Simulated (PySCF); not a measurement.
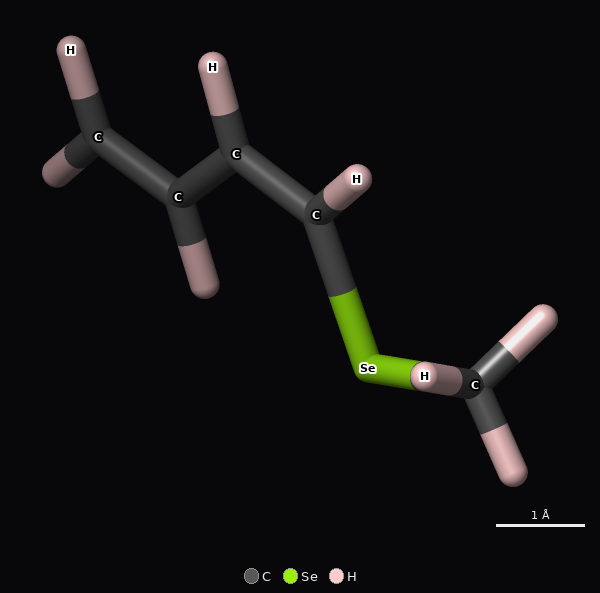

The structure as given in the input (stick view, seen at a tilt). Bond lengths as drawn: C–C 1.33 to 1.44 Å, C–H 1.08 to 1.09 Å and C–Se 1.89 to 1.95 Å.

# Run report: C₅H₈Se, NMR shielding calculation

- system: C₅H₈Se
- method: GIAO PBE0/pcSseg-1 NMR shielding, non-relativistic, gas phase (PySCF 2.14.0)

The geometry comes from this level: GFN2-xTB. Figures and captions count atoms from 1; the log counts them from 0 in places.

**The input**
```
{"job": {"kind": "nmr", "xc": "PBE0", "basis": "pcSseg-1"}, "charge": 0, "multiplicity": 1}
C     -3.192193     0.058782    -0.122150
C     -1.875272     0.088840    -0.303794
C     -0.906175    -0.089118     0.745060
C      0.417189    -0.071152     0.551835
Se     1.276267     0.189484    -1.114340
C      3.105556     0.008813    -0.459815
H     -3.883997     0.194094    -0.935041
H     -3.621310    -0.104636     0.853158
H     -1.456676     0.254964    -1.292918
H     -1.286016    -0.249501     1.746312
H      1.111601    -0.211032     1.368655
H      3.229068    -0.973179    -0.009241
H      3.769863     0.108918    -1.313573
H      3.311416     0.794249     0.263688
```

The first line tells a small driver script what to run in PySCF; the rest is the geometry in Å.

Machine: 1 CPU thread, shared host.

Command:
```bash
OMP_NUM_THREADS=1 python <driver script> task.json out
```

**Output**
```
coarse grid: 53008 points
cycle   1  E = -2596.0007869870  dE = -4.008e-01  |g| = 7.455e-01  |ddm| = 3.557e+00
cycle   2  E = -2595.9903390670  dE =  1.045e-02  |g| = 5.811e-01  |ddm| = 7.511e-01
cycle   3  E = -2596.0363532886  dE = -4.601e-02  |g| = 1.846e-01  |ddm| = 6.194e-01
cycle   4  E = -2596.0444928240  dE = -8.140e-03  |g| = 6.564e-02  |ddm| = 2.460e-01
cycle   5  E = -2596.0455300779  dE = -1.037e-03  |g| = 1.488e-02  |ddm| = 5.904e-02
cycle   6  E = -2596.0455940454  dE = -6.397e-05  |g| = 3.550e-03  |ddm| = 2.111e-02
cycle   7  E = -2596.0455970123  dE = -2.967e-06  |g| = 1.592e-03  |ddm| = 4.416e-03
final grid: 112096 points
cycle   8  E = -2596.0455943576  dE =  1.191e-06  |g| = 2.682e-03  |ddm| = 4.385e-03
cycle   9  E = -2596.0455901502  dE =  4.207e-06  |g| = 4.776e-03  |ddm| = 6.495e-03
cycle  10  E = -2596.0455962827  dE = -6.132e-06  |g| = 3.163e-04  |ddm| = 4.182e-03
cycle  11  E = -2596.0455963088  dE = -2.606e-08  |g| = 5.640e-05  |ddm| = 2.971e-04
cycle  12  E = -2596.0455963095  dE = -6.876e-10  |g| = 1.616e-05  |ddm| = 6.181e-05
```

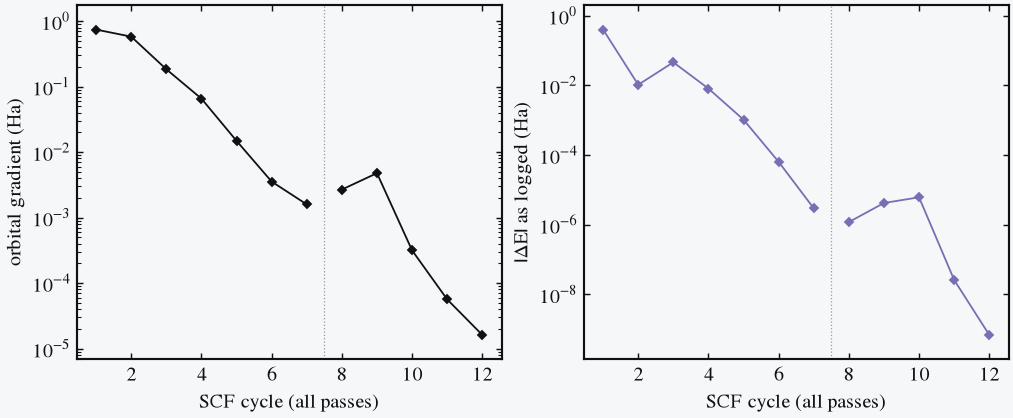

Convergence of the self-consistent field: orbital gradient and size of the energy change against the SCF cycle. The dotted line marks the change from a coarse to the final integration grid. The first 7 cycles use a coarse grid, the final grid takes over at cycle 8, and the field converges after 12 cycles in all.

```
converged SCF energy = -2596.0455963095

GIAO shielding tensors (ppm)
atom      isotropic    diamagn.    paramagn.     s11        s22        s33       span
  0 C       64.466     251.677    -187.211    -40.351     72.196    161.554    201.905
  1 C       45.223     256.871    -211.648    -72.434     50.739    157.363    229.797
  2 C       52.113     253.328    -201.216    -48.536     59.868    145.006    193.542
  3 C       42.227     257.241    -215.013    -48.921     51.673    123.930    172.852
  4 Se    1594.612    2999.407   -1404.795   1174.500   1541.158   2068.179    893.680
  5 C      171.100     247.918     -76.818    150.031    173.274    189.995     39.964
  6 H       26.294      28.582      -2.288     23.656     25.196     30.031      6.376
  7 H       26.383      30.148      -3.765     23.382     25.470     30.296      6.914
  8 H       25.126      32.735      -7.610     20.906     21.727     32.744     11.838
  9 H       25.245      32.830      -7.584     23.001     23.548     29.188      6.187
 10 H       25.619      33.550      -7.931     22.159     23.505     31.193      9.033
 11 H       29.351      29.396      -0.045     23.327     27.114     37.612     14.285
 12 H       29.964      28.108       1.856     24.259     26.796     38.838     14.579
 13 H       29.310      29.280       0.030     23.289     27.043     37.596     14.308
```

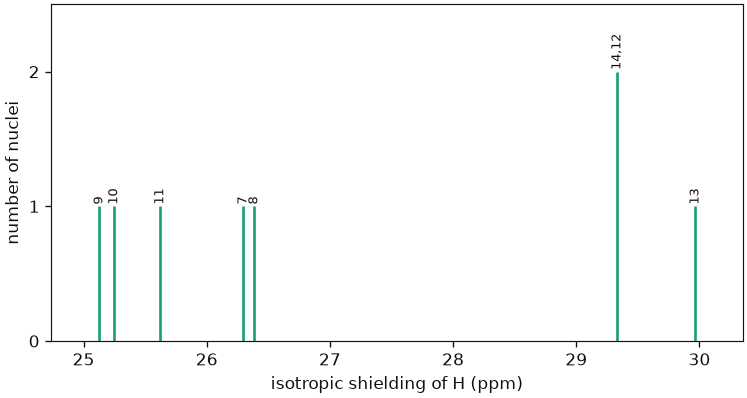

Isotropic shieldings of the hydrogen nuclei in this fixed geometry, labelled by atom number; shielding grows to the right, so chemical shift grows to the left. The least shielded is H9 (25.1 ppm), the most shielded H13 (30.0 ppm).

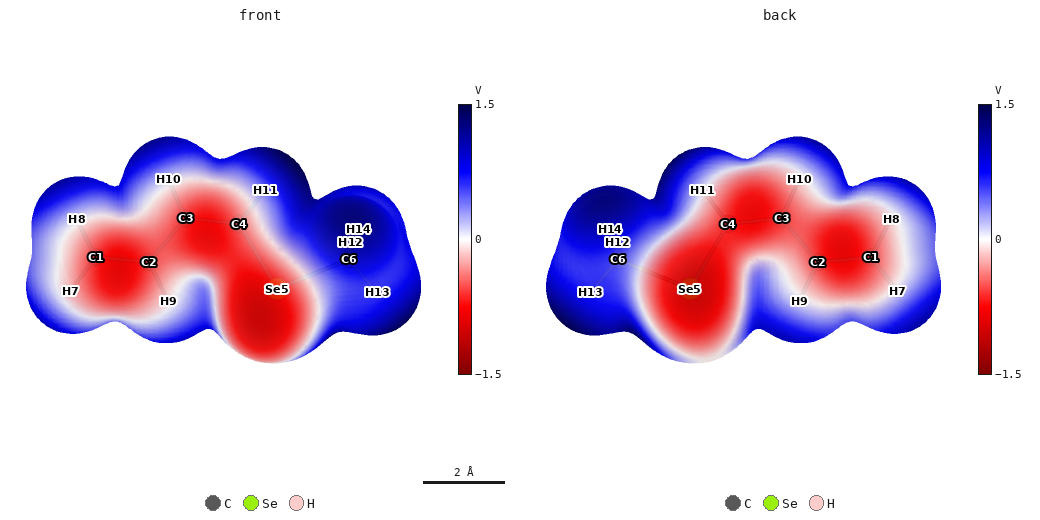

The molecular electrostatic potential painted on the density surface at 0.004 e/bohr³, seen at a tilt and from behind; red is negative and blue positive. A positive charge is drawn to the negative regions and a negative charge to the positive ones.

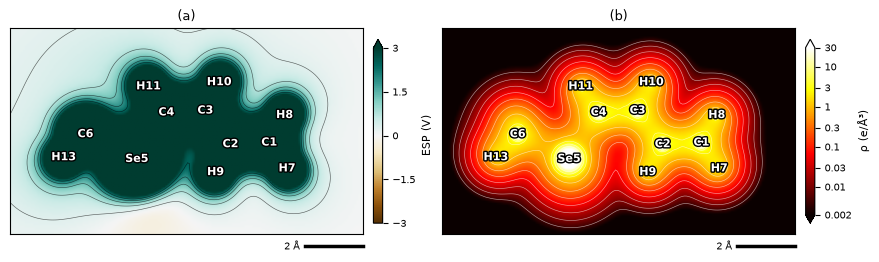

(a) molecular electrostatic potential; (b) total electron density on the plane of atoms C2, C3 and H10. C–C (1.33 Å): ρ at the midpoint is about 2.3 e/Å³. C–H (1.08 Å): ρ is about 2 e/Å³ halfway. The potential has no marked negative region in this plane.

**Key numbers**

- outcome: converged
- total energy: −2596.045596 hartree
- HOMO: −5.77 eV
- LUMO: −0.84 eV
- dipole moment: 1.57 D
- isotropic shielding, C: 42.2 to 171.1 ppm
- isotropic shielding, Se: 1594.6 ppm
- isotropic shielding, H: 25.1 to 30.0 ppm
- wall time: 25 s
- peak memory: 0.84 GiB

**Remarks**

Spin–orbit coupling is left out, which matters for the heavy atoms.

Hardware: one thread of Arm Neoverse V2. The machine was shared with other jobs.
